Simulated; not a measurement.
# HfSnSe4: a trial structure relaxed, part 3 of 3

The task: take a trial cell of HfSnSe4 to zero force and stress.

DFT PBE, scalar-relativistic, plane waves, PAW.

## 4. Final relaxation

The end of the coarse run is made exact in the group found at a tolerance of 0.06 Å and reduced to its primitive cell.

input.yaml reads:

```yaml
crystal:
  lattice:
    - [0.0, 4.9821601654, 4.9821601654]
    - [4.9821601654, 0.0, 4.9821601654]
    - [4.9821601654, 4.9821601654, 0.0]
  atoms:
    - { symbol: Hf, position: [0.5, 0.5, 0.5] }
    - { symbol: Sn, position: [0.0, 0.0, 0.0] }
    - { symbol: Se, position: [0.8541507324, 0.8541507324, 0.4375478027] }
    - { symbol: Se, position: [0.8541507324, 0.4375478027, 0.8541507324] }
    - { symbol: Se, position: [0.4375478027, 0.8541507324, 0.8541507324] }
    - { symbol: Se, position: [0.8541507324, 0.8541507324, 0.8541507324] }
basis:
  ecutwfc: 420
kpoints:
  mp_grid: { grid: [8, 8, 8] }
hamiltonian:
  xc: pbe
scf:
  occupations: { method: gaussian, width: 0.1 }
output:
  forces: true
  stress: true
  eigenvalues: true
  write_density: true
  write_potential: true
  elf: true
  volumetric_format: npy
relax:
  adjacent_minimum: "off"
  f_tol: 0.01
  max_steps: 80
  cell: { stress_tol: 0.05 }
```

Launch:

```sh
dft run input.yaml --threads 1 --pin off --max-ram 2560MiB --backend cpu --events-out ev --progress --plain --runs-dir out
```

Log:

```text
Warning: RAYON_NUM_THREADS=1 ignored (pool sized by the plan → 1); use --threads N
Engine: dft, x86_64-unknown-linux-gnu
Pseudopotentials: kind: paw
Pseudopotential: Hf, paw, valence charge 26, recommended cutoff 420 eV (normal), Hf.paw
Pseudopotential: Sn, paw, valence charge 14, recommended cutoff 420 eV (normal), Sn.paw
Pseudopotential: Se, paw, valence charge 16, recommended cutoff 420 eV (normal), Se.paw
Functional definition: PBE
  parameter kappa = 0.804
  parameter beta = 0.06672455060314922
  exchange = pbe_x(kappa = kappa, mu = beta*pi^2/3)
  correlation = pbe_c(beta = beta)
Crystal: 6 atoms, lattice volume = 247.334 Å³
Basis set: ecut = 420 eV, 4909 PW (Γ), exchange–correlation on 96×96×96 points (8 copies of the dense FFT grid, shifted against one another)
Bands: 63, of which v1, the nominal top of the filled ones, is band 52 counted from 1 (51 counted from 0)
Symmetry: 24 space group operations
Space group: F-43m (ITA 216), of the structure as read, at distance tolerance 6.3e-5 Å
k-points: 29 of 512 (time reversal used)
Non-local potential: Hf, projectors of the file, l = 0: 3, l = 1: 2, l = 2: 2, l = 3: 3
Non-local potential: Sn, projectors of the file, l = 0: 2, l = 1: 2, l = 2: 2, l = 3: 2
Non-local potential: Se, projectors of the file, l = 0: 2, l = 1: 2, l = 2: 3, l = 3: 1
PAW form: soft (Blöchl's): semilocal exchange-correlation on the pseudo side does not see the compensation charge
PAW one-centre angular grid: Hf, 590 points (default); XC on 64 Gauss nodes
PAW one-centre angular grid: Sn, 590 points (default); XC on 64 Gauss nodes
PAW one-centre angular grid: Se, 590 points (default); XC on 64 Gauss nodes
Initial density: superposition of atomic densities (neutral atoms: chi_scale 0, normalization atom), corrected by the library's trained network
Initial wavefunctions: pseudopotential atomic-orbital guess
Functional: x = pbe(κ = 0.804, μ = 0.2195149727645171), c = pbe(β = 0.06672455060314922)
SCF iter   1: F=—  HF=-43615.742697 eV  |F-HF|=—  |Δ(HF+E_count)|=         —  Δρ=6.51e-3  dr2=9.02e-2  ethr=1.77e-3  ⟨swp⟩=6.1  Hψ=6511  notcnv=0  defer=1
preconditioner: auto → LDOS  [metal: Δε(μ)=0.009 eV  Ē_g=9.878 eV  σ=0.100 eV  W_gap=0.05  n_scr=58 (ndim 8)  ℏωp=16.0 eV  f_vac=0.244  D(μ)=10.40/eV (n_scr^D=88)  β→1.0]
SCF iter   2: F=—  HF=-43615.757859 eV  |F-HF|=—  |Δ(HF+E_count)|=   1.52e-2  Δρ=5.24e-3  dr2=2.97e-1  ethr=8.67e-5  ⟨swp⟩=2.0  Hψ=3817  notcnv=0  defer=126
SCF iter   3: F=—  HF=-43615.742612 eV  |F-HF|=—  |Δ(HF+E_count)|=   1.52e-2  Δρ=1.18e-3  dr2=1.36e-2  ethr=8.67e-5  ⟨swp⟩=2.0  Hψ=2401  notcnv=0  defer=126
SCF iter   4: F=—  HF=-43615.744955 eV  |F-HF|=—  |Δ(HF+E_count)|=   2.34e-3  Δρ=1.18e-3  dr2=1.02e-2  ethr=1.31e-5  ⟨swp⟩=2.0  Hψ=3210  notcnv=0  defer=126
SCF iter   5: F=—  HF=-43615.742028 eV  |F-HF|=—  |Δ(HF+E_count)|=   2.93e-3  Δρ=1.69e-4  dr2=1.12e-4  ethr=9.84e-6  ⟨swp⟩=2.0  Hψ=3100  notcnv=0  defer=126
SCF iter   6: F=—  HF=-43615.741997 eV  |F-HF|=—  |Δ(HF+E_count)|=   3.03e-5  Δρ=6.11e-5  dr2=2.21e-5  ethr=1.08e-7  ⟨swp⟩=2.0  Hψ=3213  notcnv=0  defer=126
SCF iter   7: F=—  HF=-43615.741916 eV  |F-HF|=—  |Δ(HF+E_count)|=   8.18e-5  Δρ=2.15e-5  dr2=3.54e-6  ethr=2.13e-8  ⟨swp⟩=2.0  Hψ=2056  notcnv=0  defer=125
SCF iter   8: F=—  HF=-43615.741916 eV  |F-HF|=—  |Δ(HF+E_count)|=   1.27e-7  Δρ=6.71e-6  dr2=3.15e-7  ethr=3.40e-9  ⟨swp⟩=1.4  Hψ=1713  notcnv=0  defer=125
SCF iter   9: F=-43615.741916 eV  HF=-43615.741916 eV  |F-HF|=1.24e-8  |Δ(HF+E_count)|=   1.90e-8  Δρ=1.78e-6  dr2=1.81e-8  ethr=9.62e-11  ⟨swp⟩=13.4  Hψ=12214  notcnv=0
SCF 1 converged in 9 iterations: F = -43615.741916 eV  dr2 = 1.81e-8
relax step   1: F+E_penalty+E_count = -43615.74191584 eV  Δ(F+E_penalty+E_count) = +0.000e0 eV  max|allowed force component| = 2.517e-2 eV/Å  Δτ_max = 0.0000 Å  P = +0.106 GPa  Ω = 247.334 Å³  (9 SCF iters, dr2 threshold 1.00e-7 eV, accepted)
Crystal: 6 atoms, lattice volume = 248.687 Å³
Initial density: handed on by an earlier stage of this run
Initial wavefunctions: those handed on with the density
iter 1 solved again at ethr=3.44e-5 eV; its pass at ethr=3.10e-3 eV (dr2=3.58e-2 eV) is discarded
SCF iter   1: F=—  HF=-43615.744733 eV  |F-HF|=—  |Δ(HF+E_count)|=         —  Δρ=1.80e-3  dr2=3.58e-2  ethr=3.44e-5  ⟨swp⟩=1.0  Hψ=6144  notcnv=0
preconditioner: auto → LDOS  [metal: Δε(μ)=0.014 eV  Ē_g=9.931 eV  σ=0.100 eV  W_gap=0.08  n_scr=58 (ndim 8)  ℏωp=16.0 eV  f_vac=0.244  D(μ)=10.68/eV (n_scr^D=88)  β→1.0]
SCF iter   2: F=—  HF=-43615.742682 eV  |F-HF|=—  |Δ(HF+E_count)|=   2.05e-3  Δρ=7.05e-4  dr2=2.78e-3  ethr=3.44e-5  ⟨swp⟩=2.0  Hψ=1979  notcnv=0
SCF iter   3: F=—  HF=-43615.742419 eV  |F-HF|=—  |Δ(HF+E_count)|=   2.63e-4  Δρ=3.03e-4  dr2=9.84e-4  ethr=2.68e-6  ⟨swp⟩=2.0  Hψ=2499  notcnv=0
SCF iter   4: F=—  HF=-43615.742330 eV  |F-HF|=—  |Δ(HF+E_count)|=   8.95e-5  Δρ=8.53e-5  dr2=8.65e-5  ethr=9.47e-7  ⟨swp⟩=2.0  Hψ=2030  notcnv=0
SCF iter   5: F=—  HF=-43615.742316 eV  |F-HF|=—  |Δ(HF+E_count)|=   1.40e-5  Δρ=4.02e-5  dr2=1.68e-5  ethr=8.32e-8  ⟨swp⟩=2.0  Hψ=2338  notcnv=0
SCF iter   6: F=—  HF=-43615.742238 eV  |F-HF|=—  |Δ(HF+E_count)|=   7.84e-5  Δρ=7.76e-6  dr2=1.32e-7  ethr=1.61e-8  ⟨swp⟩=1.0  Hψ=1827  notcnv=0
SCF iter   7: F=-43615.742238 eV  HF=-43615.742238 eV  |F-HF|=1.52e-8  |Δ(HF+E_count)|=   1.83e-7  Δρ=1.80e-6  dr2=2.50e-8  ethr=3.81e-11  ⟨swp⟩=9.9  Hψ=11874  notcnv=0
SCF 2 converged in 7 iterations: F = -43615.742238 eV  dr2 = 2.50e-8
relax step   2: F+E_penalty+E_count = -43615.74223778 eV  Δ(F+E_penalty+E_count) = -3.219e-4 eV  max|allowed force component| = 2.528e-2 eV/Å  Δτ_max = 0.0075 Å  P = +0.007 GPa  Ω = 248.687 Å³  energy of the carried Pulay correction = -1.369e-4 eV  (7 SCF iters, dr2 threshold 3.96e-8 eV, accepted)
Crystal: 6 atoms, lattice volume = 248.417 Å³
iter 1 solved again at ethr=3.42e-6 eV; its pass at ethr=3.10e-3 eV (dr2=3.56e-3 eV) is discarded
SCF iter   1: F=—  HF=-43615.742879 eV  |F-HF|=—  |Δ(HF+E_count)|=         —  Δρ=5.74e-4  dr2=3.53e-3  ethr=3.42e-6  ⟨swp⟩=1.1  Hψ=6008  notcnv=0
preconditioner: auto → LDOS  [metal: Δε(μ)=0.009 eV  Ē_g=9.923 eV  σ=0.100 eV  W_gap=0.05  n_scr=58 (ndim 8)  ℏωp=16.0 eV  f_vac=0.244  D(μ)=10.71/eV (n_scr^D=88)  β→1.0]
SCF iter   2: F=—  HF=-43615.742691 eV  |F-HF|=—  |Δ(HF+E_count)|=   1.88e-4  Δρ=2.11e-4  dr2=2.20e-4  ethr=3.39e-6  ⟨swp⟩=2.0  Hψ=2085  notcnv=0
SCF iter   3: F=—  HF=-43615.742655 eV  |F-HF|=—  |Δ(HF+E_count)|=   3.57e-5  Δρ=9.35e-5  dr2=8.65e-5  ethr=2.12e-7  ⟨swp⟩=2.0  Hψ=2503  notcnv=0
SCF iter   4: F=—  HF=-43615.742634 eV  |F-HF|=—  |Δ(HF+E_count)|=   2.09e-5  Δρ=3.18e-5  dr2=1.20e-5  ethr=8.32e-8  ⟨swp⟩=2.0  Hψ=2425  notcnv=0
SCF iter   5: F=—  HF=-43615.742550 eV  |F-HF|=—  |Δ(HF+E_count)|=   8.44e-5  Δρ=1.64e-5  dr2=2.80e-6  ethr=1.16e-8  ⟨swp⟩=2.0  Hψ=2048  notcnv=0
SCF iter   6: F=-43615.742550 eV  HF=-43615.742550 eV  |F-HF|=7.55e-9  |Δ(HF+E_count)|=   1.70e-7  Δρ=2.31e-6  dr2=1.71e-8  ethr=3.84e-11  ⟨swp⟩=7.5  Hψ=11420  notcnv=0
SCF 3 converged in 6 iterations: F = -43615.742550 eV  dr2 = 1.71e-8
relax step   3: F+E_penalty+E_count = -43615.74254972 eV  Δ(F+E_penalty+E_count) = -3.119e-4 eV  max|allowed force component| = 2.863e-3 eV/Å  Δτ_max = 0.0031 Å  P = +0.015 GPa  Ω = 248.417 Å³  energy of the carried Pulay correction = -1.096e-4 eV  (6 SCF iters, dr2 threshold 3.99e-8 eV, accepted)
Initial wavefunctions: pseudopotential atomic-orbital guess (no wavefunctions were taken with the density)
iter 1 solved again at ethr=3.29e-7 eV; its pass at ethr=3.10e-3 eV (dr2=3.42e-4 eV) is discarded
SCF iter   1: F=—  HF=-43615.737777 eV  |F-HF|=—  |Δ(HF+E_count)|=         —  Δρ=1.74e-4  dr2=3.23e-6  ethr=3.29e-7  ⟨swp⟩=3.3  Hψ=10784  notcnv=0
preconditioner: auto → LDOS  [metal: Δε(μ)=0.014 eV  Ē_g=9.922 eV  σ=0.100 eV  W_gap=0.08  n_scr=58 (ndim 8)  ℏωp=16.0 eV  f_vac=0.244  D(μ)=10.70/eV (n_scr^D=88)  β→1.0]
SCF iter   2: F=—  HF=-43615.742663 eV  |F-HF|=—  |Δ(HF+E_count)|=   4.89e-3  Δρ=1.14e-5  dr2=1.48e-6  ethr=3.11e-9  ⟨swp⟩=3.9  Hψ=3202  notcnv=0
SCF iter   3: F=—  HF=-43615.742641 eV  |F-HF|=—  |Δ(HF+E_count)|=   2.18e-5  Δρ=1.05e-5  dr2=2.69e-7  ethr=1.43e-9  ⟨swp⟩=2.2  Hψ=2139  notcnv=0
SCF iter   4: F=—  HF=-43615.742659 eV  |F-HF|=—  |Δ(HF+E_count)|=   1.82e-5  Δρ=3.23e-6  dr2=6.85e-8  ethr=2.59e-10  ⟨swp⟩=2.1  Hψ=2502  notcnv=0
SCF iter   5: F=—  HF=-43615.742658 eV  |F-HF|=—  |Δ(HF+E_count)|=   8.08e-7  Δρ=2.02e-6  dr2=2.17e-9  ethr=6.59e-11  ⟨swp⟩=2.0  Hψ=3328  notcnv=0
SCF iter   6: F=—  HF=-43615.742659 eV  |F-HF|=—  |Δ(HF+E_count)|=   1.01e-6  Δρ=5.66e-7  dr2=2.63e-9  ethr=2.09e-12  ⟨swp⟩=2.6  Hψ=3361  notcnv=0
SCF iter   7: F=—  HF=-43615.742659 eV  |F-HF|=—  |Δ(HF+E_count)|=   1.14e-8  Δρ=1.39e-7  dr2=1.91e-10  ethr=2.09e-12  ⟨swp⟩=2.1  Hψ=2100  notcnv=0
SCF iter   8: F=-43615.742659 eV  HF=-43615.742659 eV  |F-HF|=0.00e0  |Δ(HF+E_count)|=  1.31e-10  Δρ=2.96e-8  dr2=6.70e-12  ethr=1.00e-12  ⟨swp⟩=6.2  Hψ=7386  notcnv=0
SCF 4 converged in 8 iterations: F = -43615.742659 eV  dr2 = 6.70e-12
relax step   4: F+E_penalty+E_count = -43615.74265948 eV  Δ(F+E_penalty+E_count) = -1.098e-4 eV  max|allowed force component| = 2.838e-3 eV/Å  Δτ_max = 0.0000 Å  P = +0.015 GPa  Ω = 248.417 Å³  stress off target by 1.54e-2 GPa  SCF on the basis re-selected at this cell (its energy is not comparable with the rows above)  (8 SCF iters)
basis re-selected at this cell: Δ(F+E_penalty+E_count) = -1.098e-4 eV, ΔP = +0.000 GPa vs the last step (what re-selecting the basis moved, of the pressure what is left beyond the Pulay correction that the steps carried, after the strain that the cell walked since its last selection, with what the two solves' SCF thresholds leave and, on support functions, any second-order correction that the steps lacked; it is no measure of the basis error at this ecutwfc). This SCF's stress stands 1.54e-2 GPa from its target on what of the cell is left free (relax.cell.stress_tol is 5.00e-2 GPa) and its largest allowed force component is 2.84e-3 eV/Å (relax.f_tol is 1.00e-2 eV/Å): within both
WARN: The input density's exchange-correlation potential varies sharply where the density is thin. Do not read a vacuum level from v_tot or v_xc, or from such a field of the output density. On a cell that repeats whose density bears no net charge and no dipole along the vacuum's axis use v_es (v_loc + v_h of the components); under efield.dipole_correction with no amplitude use v_es + v_field, which holds any external_charges[].barrier, or the levels of the report's work_function block, which leave it out; under a non-zero efield.amplitude the vacuum is tilted and has no level; on a cell that repeats and bears such a dipole with no correction it is tilted too, and efield.dipole_correction with no amplitude gives each side of its ramp a level where efield: is served; in a cell that repeats whose density bears a net charge (total_charge, or a fill off its count) it is curved and has none; of a slab under crystal.periodic whose density bears no net charge use v_es, which has a level on each side, short of where the two are joined; of another it falls or rises all the way out and has none; of a slab beside external_charges read slab_vacuum_level instead, which it has where they leave it neutral. The grid or the basis barely resolves most such structure, and the values can differ between equally converged runs; as a rule a tighter scf.convergence.dr2_threshold does not remove it. Where the density itself ripples (under the LDA too) a higher basis.ecutwfc lessens it. The files hold the spikes' plane waves up to the density's cutoff. Files: v_tot and the like, and their columns of v_z.tsv (output.write_potential); v_xc and the like, and their columns of v_comp_z.tsv (output.write_potential_components); where files of the output density stand in their place, no point of their own thin density is over the threshold below, and this is of outcome.potential() and, of a run that writes arrays (npy), the arrays of these names. Measured: with its Gaussian average of σ = 0.25 Å subtracted twice, the exchange-correlation potential is over 0.1 eV at 211 of the grid points where the equally averaged density (valence and model cores) is under 1e-3 e/Å³, and 2.12 eV at the most among them, at an averaged density of 3.9e-4 e/Å³. See output.write_potential in the manual, Limitations
SCF converged after 8 iterations
Free energy (F): -43615.742659 eV
Harris-Foulkes:  -43615.742659 eV  (|F-HF|=0.00e0)
Internal energy: -43615.689165 eV  (E = F + TS)
E sigma→0 (E₀):  -43615.715912 eV
Entropy (-TS):   -0.053494 eV (-8.916 meV/atom)
Fermi energy:    4.378322 eV
--- Per-component energies (eV) ---
  E_band       = -2352.000538
  E_kinetic    = 1067.734223
  E_local      = -21912.280563  (includes V_loc(G=0)·N_el)
  E_nonlocal   = -3655.758523
  E_hartree    = 10477.124556
  E_xc         = -1089.484194
  E_vxc        = -741.015921  (∫ρ·V_xc dr)
  E_paw        = -18712.757303  (= ΣΔE_a)
  E_vpaw       = 1935.073694  (= ΣTr[D̂ρ^β])
  E_aug_tail   = -0.002411  (compensation charges beyond the density's cutoff)
  E_ewald      = -9790.264949
  E_smearing   = -0.053494  (= −TS)
  E_closure    = -0.000000  (closes the sum)
  Σ components = -43615.742659   (vs F -43615.742659, Δ=0.00e0)
--- Forces (eV/Å), atoms counted from 1 ---
  atom   1  Hf    -0.00000000     0.00000000    -0.00000000
  atom   2  Sn    -0.00000000     0.00000000     0.00000000
  atom   3  Se     0.00283808     0.00283808    -0.00283808
  atom   4  Se     0.00283808    -0.00283808     0.00283808
  atom   5  Se    -0.00283808     0.00283808     0.00283808
  atom   6  Se    -0.00283808    -0.00283808    -0.00283808
  max |Σ_I F_I| component: 2.69e-17 eV/Å
--- Stress (GPa, compression-positive) ---
        0.015377       0.000000      -0.000000
        0.000000       0.015377      -0.000000
       -0.000000      -0.000000       0.015377
  P = ⅓ Tr σ = 0.0154 GPa (0.154 kbar)
--- Band table (eV; the first three rows and the last of 29) ---
  k-point 0: bands = ["-60.6581", "-43.1105", "-43.1041", "-43.1041", "-43.1041", "-43.0785", "-43.0785", "-43.0776", "-43.0776", "-43.0776", "-43.0711", "-43.0711", "-43.0711", "-43.0042", "-43.0042", "-43.0042", "-43.0036", "-43.0036", "-43.0023", "-43.0023", "-43.0023", "-29.1029", "-29.1029", "-29.1029", "-16.8589", "-16.8589", "-16.8589", "-16.7709", "-16.7709", "-10.6365", "-10.6230", "-10.6230", "-10.6230", "-10.6121", "-10.6121", "-10.6121", "-9.4808", "-7.5240", "-7.5240", "-7.5240", "-3.6112", "0.4934", "0.4934", "0.4934", "2.0089", "2.0089", "3.0007", "4.1661", "4.1661", "4.1661", "4.6586", "4.6586", "4.6586", "4.7259", "4.9742", "4.9742", "4.9742", "4.9760", "4.9760", "7.7381", "7.7381", "7.7381", "8.5405"]
  k-point 1: bands = ["-60.6580", "-43.1105", "-43.1041", "-43.1041", "-43.1041", "-43.0785", "-43.0785", "-43.0776", "-43.0775", "-43.0775", "-43.0711", "-43.0711", "-43.0711", "-43.0042", "-43.0042", "-43.0042", "-43.0036", "-43.0036", "-43.0023", "-43.0023", "-43.0023", "-29.1029", "-29.1029", "-29.1029", "-16.8589", "-16.8589", "-16.8589", "-16.7709", "-16.7709", "-10.6365", "-10.6230", "-10.6230", "-10.6230", "-10.6121", "-10.6121", "-10.6121", "-9.4495", "-7.6095", "-7.5255", "-7.5255", "-3.4723", "0.4516", "0.5407", "0.5407", "2.0247", "2.0247", "3.0390", "3.5077", "4.0627", "4.0627", "4.5200", "4.5200", "4.6603", "4.8203", "4.9233", "4.9233", "5.0619", "5.0619", "5.5002", "7.6069", "7.8479", "7.8479", "8.6659"]
  k-point 2: bands = ["-60.6580", "-43.1105", "-43.1041", "-43.1041", "-43.1041", "-43.0784", "-43.0784", "-43.0776", "-43.0775", "-43.0775", "-43.0712", "-43.0712", "-43.0711", "-43.0042", "-43.0042", "-43.0042", "-43.0036", "-43.0036", "-43.0023", "-43.0023", "-43.0023", "-29.1029", "-29.1029", "-29.1029", "-16.8590", "-16.8588", "-16.8588", "-16.7709", "-16.7709", "-10.6365", "-10.6230", "-10.6230", "-10.6230", "-10.6121", "-10.6121", "-10.6121", "-9.3643", "-7.8148", "-7.5291", "-7.5291", "-3.1243", "0.3651", "0.6637", "0.6637", "2.0776", "2.0776", "2.3889", "3.5166", "3.7159", "3.7159", "4.3508", "4.3508", "4.6645", "4.7738", "4.8970", "4.8970", "5.1241", "5.1241", "6.0964", "7.4158", "8.1206", "8.1206", "9.0293"]
  k-point 28: bands = ["-60.6580", "-43.1104", "-43.1042", "-43.1041", "-43.1041", "-43.0784", "-43.0784", "-43.0776", "-43.0775", "-43.0775", "-43.0712", "-43.0712", "-43.0712", "-43.0042", "-43.0042", "-43.0042", "-43.0037", "-43.0036", "-43.0023", "-43.0023", "-43.0023", "-29.1029", "-29.1029", "-29.1029", "-16.8594", "-16.8587", "-16.8587", "-16.7709", "-16.7709", "-10.6364", "-10.6230", "-10.6230", "-10.6230", "-10.6121", "-10.6121", "-10.6121", "-9.0448", "-8.3613", "-7.5463", "-7.5449", "-1.9279", "-0.5790", "0.9531", "1.3662", "1.7667", "2.1711", "2.1721", "2.3576", "3.4018", "3.7398", "3.8474", "3.9062", "4.4947", "4.7445", "4.7602", "4.8903", "4.9543", "5.2009", "7.6808", "7.7896", "8.4023", "8.8519", "8.9951"]
--- Relaxed structure (3 steps of the walk, 3 accepted, 1 SCFs on fresh bases) ---
  F+E_penalty+E_count = -43615.74265948 eV   max|allowed force component| = 2.838e-3 eV/Å   (the final SCF, on the basis selected at the relaxed cell)
  cell:  # Å, volume = 248.4174 Å³
    - [-2.4203017156254052e-34, 4.989426827959345, 4.989426827959345]
    - [4.989426827959345, -9.171669659212062e-34, 4.989426827959345]
    - [4.989426827959345, 4.989426827959345, -1.019074406579118e-33]
  atoms:
    - { symbol: Hf, position: [0.5, 0.5, 0.5] }
    - { symbol: Sn, position: [-6.964282540413756e-18, -6.920759163545424e-18, -6.94252085197959e-18] }
    - { symbol: Se, position: [0.8544039528066124, 0.8544039528066124, 0.4367881415801632] }
    - { symbol: Se, position: [0.8544039528066124, 0.4367881415801632, 0.8544039528066124] }
    - { symbol: Se, position: [0.4367881415801632, 0.8544039528066124, 0.8544039528066124] }
    - { symbol: Se, position: [0.8544039528066124, 0.8544039528066124, 0.8544039528066124] }
```

Run time: 3.1 min. Hardware: 1 thread of Intel Xeon at 2.70GHz, shared host; peak memory 0.73 GiB.

Relaxation path:

| step | energy from step 1 (eV/cell) | largest force component (eV/Å) | pressure (GPa) | volume (Å³) |
| --- | --- | --- | --- | --- |
| 1 | 0.0000 | 0.0252 | 0.11 | 247.33 |
| 2 | -0.0003 | 0.0253 | 0.01 | 248.69 |
| 3 | -0.0006 | 0.0029 | 0.02 | 248.42 |
| 4 | -0.0007 | 0.0028 | 0.02 | 248.42 |

Step 1 is the start. Step 4 repeats the geometry before it on a plane-wave basis chosen anew for that cell, so its energy need not be comparable with the rows above.

Lengths and angles in the start's conventional setting:

|  | before | after | change |
| --- | --- | --- | --- |
| a (Å) | 9.964 | 9.979 | +0.1 % |
| b (Å) | 9.964 | 9.979 | +0.1 % |
| c (Å) | 9.964 | 9.979 | +0.1 % |
| volume (Å³/atom) | 41.22 | 41.40 | +0.4 % |
| shortest distance (Å) | 2.517 | 2.516 | 0.0 % |
| space group (0.01 Å) | F-43m | F-43m | same |

The run keeps the 24 symmetry operations of the start, so it could not have lowered the symmetry.

Axes a, b and c in the maps are those of this run's conventional cell (a, b, c = 9.979, 9.979, 9.979 Å).

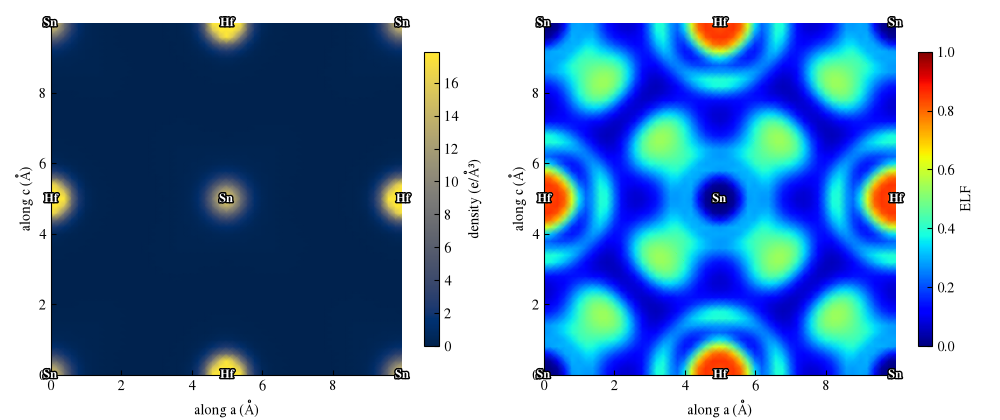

Density (left) and ELF (right) in a lattice plane of the grid's cell (edges 9.98 and 9.98 Å, at 0.000 of the third edge), which holds Hf and Sn. Only atoms in the plane are labelled; the density scale stops at 17.88 e/Å³. Both are smooth fields of the valence electrons: close to the nuclei they are not physical.

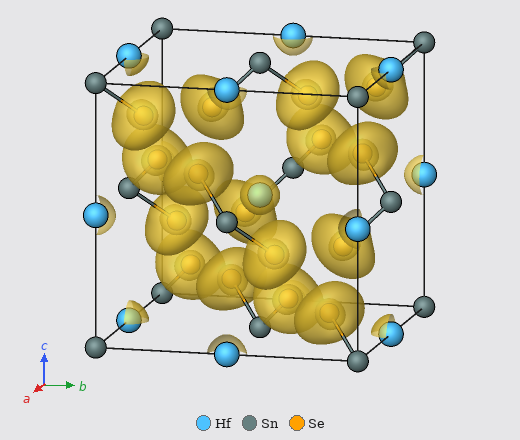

Surface of ELF = 0.68, drawn in one cell.

Maxima of ELF outside the ion cores: 0.83 beside Se, off the lines to its neighbours, 0.8 Å from Se; 0.74 in the shell around Se, 0.8 Å from Se.

## 5. Results

The summary covers parts 1 to 3. Changes of volume or cell count from the first structure of part 1.

```
                              quantity                                                                      value
symmetry at the end (tolerance 0.05 Å)                                                space group F-43m (No. 216)
                     conventional cell  a = 9.979 Å, b = 9.979 Å, c = 9.979 Å, α = 90.00°, β = 90.00°, γ = 90.00°
                                volume                                                              41.40 Å³/atom
     energy over the elements, grey Sn                                                              +1.03 eV/atom
                       gap on the mesh                                                               none (metal)
```

**Reading.** The space group F-43m (No. 216) is kept, and the volume per atom grows by 36.4 % from the first guess. The formation energy is positive, so the separate elements lie lower. No finished test with a distortion of lower symmetry is shown, so the end may be a saddle point. Spin-orbit coupling is left out for Hf. Where forces pass 15 eV/Å atoms stand far too close, the PAW spheres overlap strongly and those numbers are rough.
